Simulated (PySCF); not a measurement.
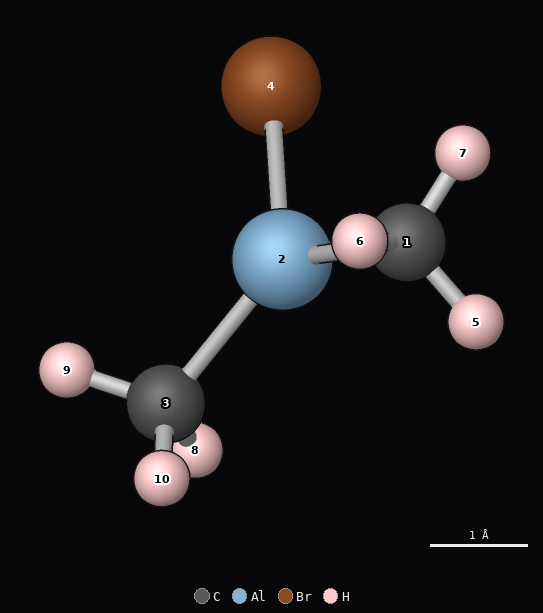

Figure 1. The input geometry (ball-and-stick view, seen at a tilt; atoms are numbered from 1 in the order of the input). Sticks mark near contacts. Bond lengths as drawn: Al–Br 2.28 Å, Al–C 1.98 to 1.99 Å and C–H 1.09 to 1.10 Å.

**Run report: C2H6AlBr, geometry relaxation**

The run: geometry relaxation of C2H6AlBr, SMILES [CH3][Al]([CH3])[Br]. Method and program: PBE0-D3(BJ)/def2-SVPD geometry optimisation, gas phase (PySCF 2.14.0).

## Input file
```
{"job": {"xc": "PBE0", "basis": "def2-SVPD", "d3": "d3bj", "grid": 2, "kind": "geom"}, "charge": 0, "multiplicity": 1}
C      0.198380    -0.640168     1.702526
Al     0.516870     0.093544    -0.115334
C     -0.760568     0.538175    -1.568115
Br     2.700289     0.489360    -0.627626
H     -0.376486    -1.571766     1.683197
H     -0.364657     0.048632     2.341291
H      1.141213    -0.855507     2.221447
H     -0.659510    -0.138328    -2.425461
H     -0.590468     1.547276    -1.963989
H     -1.805063     0.488782    -1.247937
```

The first line tells a small driver script what to run in PySCF; the rest is the geometry in Å.

Machine: 1 CPU thread, shared host.

Launch command:
```bash
OMP_NUM_THREADS=1 python <driver script> task.json out
```

## What the program printed
```
step   0  E = -2895.54928695  max force = 0.009624
step   1  E = -2895.55061724  max force = 0.005189
step   2  E = -2895.55078287  max force = 0.000917
step   3  E = -2895.55079418  max force = 0.000406
optimisation converged
```

## Trajectory as extended XYZ (Å, eV, eV/Å), 4 frames, from step=0 to step=3
```
10
Properties=species:S:1:pos:R:3:forces:R:3 step=0 energy=-78791.90939
C     0.1984   -0.6402    1.7025    0.1815   0.1773  -0.4949
Al    0.5169    0.0935   -0.1153   -0.3704  -0.0635   0.0691
C    -0.7606    0.5382   -1.5681    0.2770  -0.1067   0.4636
Br    2.7003    0.4894   -0.6276    0.1100   0.0176  -0.0254
H    -0.3765   -1.5718    1.6832   -0.1652  -0.2079  -0.0932
H    -0.3647    0.0486    2.3413   -0.1536   0.2205   0.0654
H     1.1412   -0.8555    2.2214    0.1309   0.0216  -0.0440
H    -0.6595   -0.1383   -2.4255    0.1148  -0.1767  -0.0886
H    -0.5905    1.5473   -1.9640    0.1219   0.1517   0.0197
H    -1.8051    0.4888   -1.2479   -0.2468  -0.0340   0.1282
10
Properties=species:S:1:pos:R:3:forces:R:3 step=1 energy=-78791.94559
C     0.1781   -0.6169    1.6321    0.1551  -0.0050   0.0116
Al    0.5938    0.1074   -0.1322   -0.2668  -0.0464   0.0579
C    -0.7468    0.5128   -1.4915    0.0742   0.0359  -0.0263
Br    2.7777    0.5044   -0.6509    0.0150   0.0019  -0.0064
H    -0.4242   -1.5374    1.5639   -0.0225   0.0017  -0.0553
H    -0.4116    0.0941    2.2338   -0.0189   0.0383  -0.0374
H     1.0854   -0.8563    2.2052    0.0124  -0.0042   0.0221
H    -0.6642   -0.1751   -2.3489    0.0263  -0.0121  -0.0077
H    -0.6110    1.5269   -1.8993    0.0184   0.0117  -0.0139
H    -1.7772    0.4400   -1.1123    0.0067  -0.0218   0.0554
10
Properties=species:S:1:pos:R:3:forces:R:3 step=2 energy=-78791.95009
C     0.1865   -0.6206    1.6429    0.0466  -0.0206   0.0353
Al    0.5624    0.1018   -0.1245   -0.0471  -0.0074   0.0090
C    -0.7472    0.5177   -1.5023   -0.0190   0.0195  -0.0148
Br    2.7468    0.4988   -0.6458    0.0466   0.0083  -0.0154
H    -0.4155   -1.5419    1.5765   -0.0144   0.0046  -0.0086
H    -0.4018    0.0923    2.2446   -0.0136   0.0065  -0.0121
H     1.1015   -0.8552    2.2068   -0.0148   0.0087  -0.0175
H    -0.6523   -0.1712   -2.3582    0.0119  -0.0052   0.0128
H    -0.5985    1.5317   -1.9071    0.0094  -0.0100   0.0127
H    -1.7818    0.4467   -1.1328   -0.0056  -0.0043  -0.0014
10
Properties=species:S:1:pos:R:3:forces:R:3 step=3 energy=-78791.95040
C     0.1872   -0.6210    1.6435    0.0122  -0.0110   0.0157
Al    0.5608    0.1016   -0.1237    0.0013  -0.0005   0.0011
C    -0.7481    0.5178   -1.5014   -0.0209   0.0079  -0.0015
Br    2.7479    0.4990   -0.6486    0.0065   0.0014  -0.0056
H    -0.4170   -1.5409    1.5755   -0.0042   0.0038  -0.0027
H    -0.4025    0.0932    2.2425   -0.0045   0.0023  -0.0059
H     1.1017   -0.8553    2.2069   -0.0037   0.0019  -0.0024
H    -0.6493   -0.1719   -2.3560    0.0069  -0.0034   0.0037
H    -0.5972    1.5317   -1.9049    0.0041  -0.0015   0.0038
H    -1.7835    0.4458   -1.1338    0.0022  -0.0009  -0.0063
```

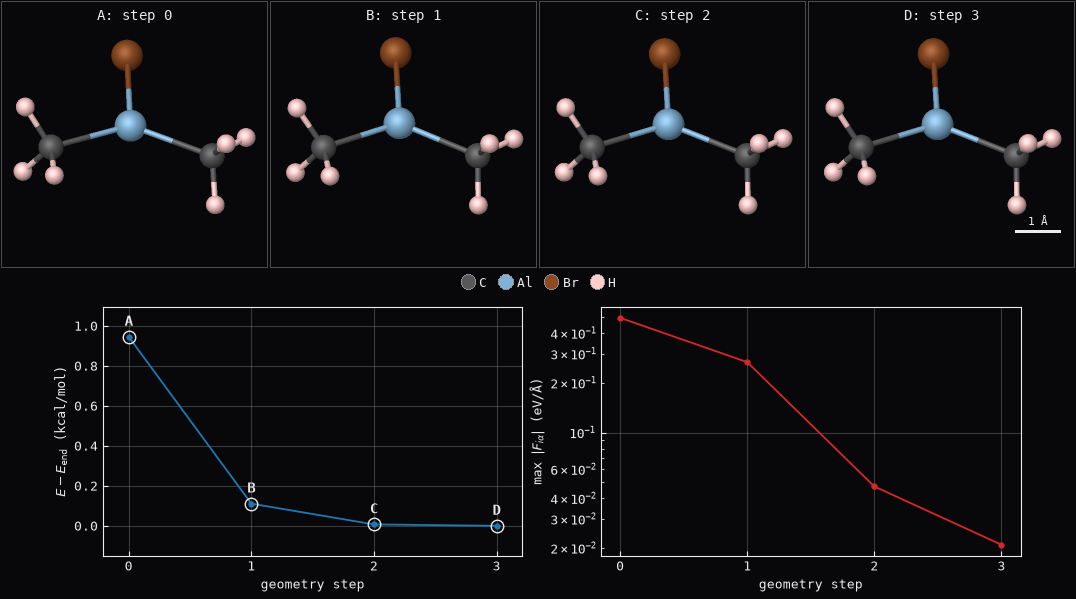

Figure 2. Frames of the relaxation (ball-and-stick view, seen at a tilt) above the curves, on which the letters mark them (steps are counted from 0).

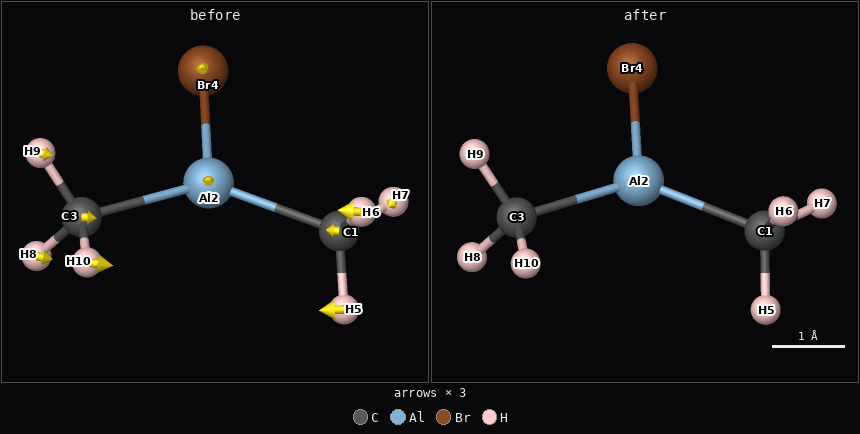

Figure 3. Before (left) and after (right) the relaxation, at one scale (ball-and-stick view, seen at a tilt). The yellow arrows give the displacements, magnified 3 times. After 3 geometry steps the energy has fallen by 0.95 kcal/mol. Largest force component: 0.49 eV/Å at the start, 0.021 eV/Å at the end. H10 moves most after the best rigid fit: 0.12 Å. Largest moves by element: H 0.12 Å, C 0.07 Å, Br 0.05 Å, Al 0.05 Å. Among the contacts that change: C1–Al2 1.986 → 1.945 Å, Al2–C3 1.985 → 1.945 Å, C1–H5 1.095 → 1.103 Å, C1–H6 1.095 → 1.103 Å. Among the angles that change: C1–Al2–C3 130.5° → 126.4°, C1–Al2–Br4 115.1° → 117.2°. (Atoms are counted from 1 in the order of the input.)

## Results in brief

- outcome: converged
- total energy: −2895.550794 hartree
- dipole moment: 2.27 D
- point group: C1
- wall time: 40 s
- peak memory: 0.61 GiB

Hardware: one thread of Arm Neoverse V2. The machine was shared with other jobs.
